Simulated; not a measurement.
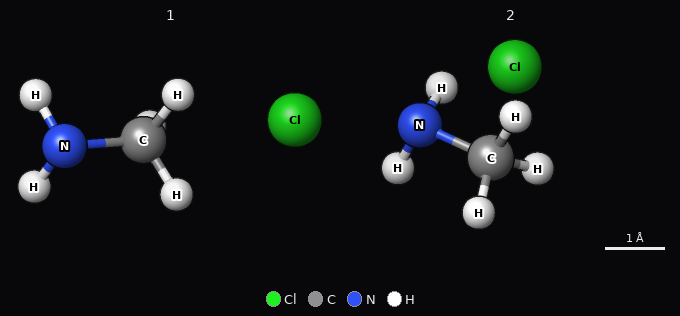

Two geometries of CH$_{5}$ClN (charge −1), drawn at one scale. One is the start of a relaxation, the other its converged end. Style: ball-and-stick. Shown at a tilt.

All numbers below come from RKS PBE/def2-SVP. Set-up: no spin polarisation; force threshold 0.03 eV/Å; at most 50 steps.

**Which one is relaxed?**

Structure 2 is the relaxed one. The run prepares an end point of a later path (reaction) calculation, from a guessed geometry. The Cl atom moves most after the best rigid fit: 2.43 Å. Largest moves by element: Cl 2.43 Å, H 1.60 Å, N 0.74 Å, C 0.66 Å. Near-neighbour distances that change, for instance: H–N 1.031 → 1.060 Å, C–N 1.477 → 1.464 Å, C–H 1.108 → 1.117 Å. Bond angles that change, for instance: N–C–H 118.7° → 113.1°, C–N–H 107.5° → 102.9°, H–N–H 102.8° → 98.3°. After 23 accepted moves (24 points after the start) the energy has fallen by 49.7 kJ/mol. The largest force component goes from 0.17 to 0.024 eV/Å. The line search rejected the trial step at point 19 of the run.

Limits of the set-up: the start holds two separate molecules, 2.6 Å apart at their closest, whose relative position is a soft coordinate and is computed without a dispersion correction; the basis has no diffuse functions, which an anion needs.

The PBE/def2-SVP relaxation behind this (8 atoms in its input) took 37 s on one thread of Arm Neoverse V2, with a peak memory of 0.13 GiB. Launch command: `dft run input.yaml --threads 1 --pin off --max-ram 2048MiB --backend cpu --events-out ev --progress --plain --runs-dir out`. The host was shared, so the time is rough. The program was a development build.
